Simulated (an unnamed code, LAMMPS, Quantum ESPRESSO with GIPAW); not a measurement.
# From local structure to NMR parameters in Si4Al6Ca4O21

The model is an aluminosilicate glass of 35 atoms, Si4Al6Ca4O21, relaxed by DFT.

```xyz
35
Lattice="7.6216 -0.0398 -0.3499 -0.0398 7.7267 0.1018 -0.3499 0.1018 7.8326" Properties=species:S:1:pos:R:3 pbc="T T T"
Si    4.0879    4.9805    1.2700
Si    7.1380    4.3015    7.0634
Si    0.8481    1.2754    2.0462
Si    6.1248    1.3652   -0.1789
Al    1.3451    2.5335    5.4118
Al    3.3747    2.2577    0.1056
Al    4.6933    6.5684    6.6279
Al    6.5259    3.6297    3.1188
Al    1.4096    4.2249    2.6403
Al    6.2091    1.0383    4.6391
Ca    3.9591    3.9040    5.2806
Ca    3.6692   -0.0075    2.4835
Ca    6.7822    6.4282    1.9491
Ca    1.1905    6.5664    5.1665
O     5.4617    0.5221    6.3088
O     1.2717    0.0125    2.9564
O     2.2020    1.8001    1.3152
O     0.1191    4.9925    3.6852
O     7.6858    2.5508    2.2716
O     2.8334    5.3307    2.2544
O     7.3813    0.6058    0.5760
O     2.1767    3.2694    3.9885
O     3.7403    3.9651    0.0762
O     6.1530    2.9601    7.1959
O     5.6827    2.7068    4.3191
O     2.8050    2.0381    6.2686
O     0.3044    1.0964    5.3897
O     4.8020    1.4022    0.7608
O     0.4949    4.6876    1.0208
O     3.3861    6.1627    5.5650
O     0.6564    3.9669    6.3113
O     5.3394    4.5095    2.1981
O     6.1140    5.4666    6.4794
O     4.6377    6.3998    0.5895
O     5.6713   -0.1001    3.4439
```

Atoms are numbered through the whole cell, in this order.

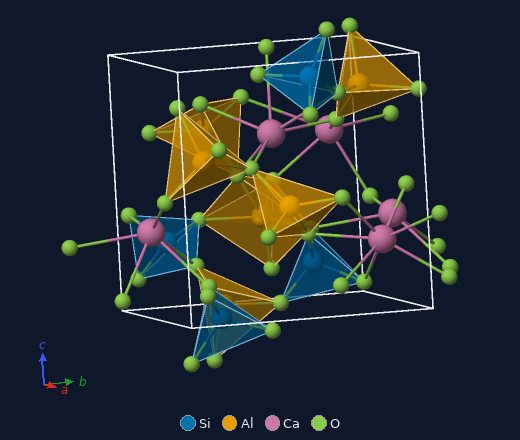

The relaxed model (silicon blue, aluminium orange, calcium pink, oxygen green). Some periodic images of atoms are drawn too.

```csv
atom,surroundings,further,mean bond (Å),bridge angle (°)
Al5,Al[4],"next 3 Al, 1 Si",1.793,129
Al6,Al[4],"next 1 Al, 3 Si",1.749,133
Al7,Al[4],"next 1 Al, 3 Si (an anion bridges three)",1.805,136
Al8,Al[4],"next 2 Al, 2 Si (an anion bridges three) (a shared edge)",1.770,127
Al9,Al[5],"next 2 Al, 3 Si (an anion bridges three) (a shared edge)",1.906,125
Al10,Al[4],"next 3 Al, 1 Si (an anion bridges three)",1.795,122
O15,O on 3 (AlAlSi),-,1.806,-
O16,non-bridging Si-O,near 3 Ca,1.613,-
O17,bridging Al-O-Si,near 1 Ca,1.686,163
O18,bridging Al-O-Al,near 2 Ca,1.819,96
O19,O on 3 (AlAlSi),-,1.850,-
O20,bridging Al-O-Si,near 1 Ca,1.738,126
O21,bridging Si-O-Si,near 1 Ca,1.667,129
O22,bridging Al-O-Al,near 1 Ca,1.813,127
O23,bridging Al-O-Si,near 1 Ca,1.676,131
O24,bridging Si-O-Si,-,1.638,155
O25,bridging Al-O-Al,near 1 Ca,1.756,119
O26,bridging Al-O-Al,near 1 Ca,1.739,122
O27,bridging Al-O-Al,near 1 Ca,1.769,126
O28,bridging Al-O-Si,near 1 Ca,1.706,117
O29,bridging Al-O-Si,near 1 Ca,1.775,150
O30,non-bridging Al-O,near 2 Ca,1.733,-
O31,bridging Al-O-Si,near 1 Ca,1.728,141
O32,bridging Al-O-Si,near 1 Ca,1.684,166
O33,bridging Al-O-Si,near 1 Ca,1.731,152
O34,bridging Al-O-Si,near 2 Ca,1.754,120
O35,non-bridging Al-O,near 2 Ca,1.736,-
```

Q: Estimate the NMR parameters of these atoms (PBE; GIPAW shieldings, PAW field gradients).

Reference lines, from the same functional and files: 27Al: δ = (560.1 − σ) / 0.902, zero at aqueous Al3+, fitted to 7 measured sites in Al2O3, Al2PO4(OH)3, Al2SiO5, AlOOH, AlPO4 and Na2Al2B2O7, with a scatter of 4.0 ppm (standard error over the points kept). Those crystals were relaxed in atoms and cell by the unnamed code on the PAW set used for this model (soft_1). The σ that goes into the line is σ_iso plus the shape term of a spherical sample, 7.9 ppm here. No line is used for 43Ca: fewer than four measured compounds were at hand. Of the shifts, some of 27Al (fitted from 12.6 to 70.3 ppm) lie beyond the fitted range, where the error can exceed the scatter.

σ_iso holds no macroscopic shape term. C_Q is for 27Al and 17O.

```csv
atom,σ_iso (ppm),span (ppm),δ_iso (ppm),C_Q (MHz),η_Q
Al5,482.9,52.2,76.8,-7.01,0.61
Al6,483.9,51.6,75.6,-7.46,0.73
Al7,493.2,87.8,65.4,-11.52,0.14
Al8,490.2,79.4,68.7,11.56,0.89
Al9,517.6,40.0,38.4,11.88,0.45
Al10,482.0,82.4,77.9,12.04,0.77
O15,194.3,42.6,-,4.91,0.50
O16,111.5,71.6,-,-3.34,0.51
O17,190.0,43.0,-,-4.11,0.12
O18,110.3,78.7,-,3.02,0.64
O19,154.4,31.3,-,-4.69,0.67
O20,164.0,25.5,-,4.27,0.81
O21,168.4,46.1,-,-5.02,0.41
O22,104.8,122.9,-,-2.86,0.19
O23,186.8,64.0,-,-3.39,0.93
O24,186.7,67.3,-,-6.15,0.30
O25,171.7,74.4,-,-2.53,0.89
O26,170.7,43.1,-,1.56,0.99
O27,170.0,54.3,-,2.68,0.88
O28,179.1,45.5,-,-3.83,0.78
O29,164.4,43.8,-,-4.84,0.50
O30,77.3,170.5,-,-1.95,0.33
O31,178.7,45.7,-,-4.52,0.51
O32,182.0,25.4,-,-4.32,0.17
O33,200.8,57.9,-,-4.82,0.10
O34,166.3,32.9,-,-3.56,0.57
O35,54.8,164.2,-,-1.65,0.47
```

Higher coordination shields Al: the mean shift drops by 35 ppm for each further neighbour, judged on single atoms in some classes. Non-bridging oxygens have smaller couplings than bridging ones (mean P_Q 2.4 against 4.0 MHz), as their bonds to the modifiers are more ionic. Al-O-Si bridges have a mean P_Q of 4.4 MHz and Si-O-Si bridges 5.7 MHz, the drop that parts them in ¹⁷O MQMAS. A cell this small, quenched at 100 K/ps, samples local units but gives no reliable shares of them. Strain and the lack of motion tend to raise the couplings of tetrahedral and modifier sites above measured ones. Non-bridging oxygen on aluminium is rare in real glasses unless modifiers are in large excess, and a fast quench makes more of it. In tests on four oxide crystals this set-up gave field gradients 4 to 9 % above those of a second PAW code at oxygen, and 6 % below at Al in corundum. Semilocal functionals place the empty d states of Ca too low, which deshields neighbouring O and F too much. The k mesh (2×2×2, shifted) is coarse and was not converged for this cell.

Wall times in the study that this comes from, which may hold more runs than are used here (PBE, Ca4Al6Si4O21, 35 atoms, k-mesh 2×2×2), on shared hosts:

| program | run | cutoff | hardware | wall time |
| --- | --- | --- | --- | --- |
| unnamed code | SCF and fields at the nuclei | 420 eV | 4 threads of Arm Neoverse V1 | 22 s |

Each time is that of one step. Some steps read the files of earlier runs, which need not all be listed here.

[Logs are printed without paths, hosts, clocks, repeated set-up lines and the standing remarks that a program may print on its own settings, such as how far it seeks lower states.]

[Hosts, paths, dates, database ids (printed as entryN), source tags and the programs' standing remarks are cut or masked in the printed files.]

[Where a shifted k mesh is named, it is that of the shielding runs; field gradients and relaxations by the unnamed code can have run on the unshifted mesh.]

[This study's Quantum ESPRESSO runs used a patched development version (8.0dev).]
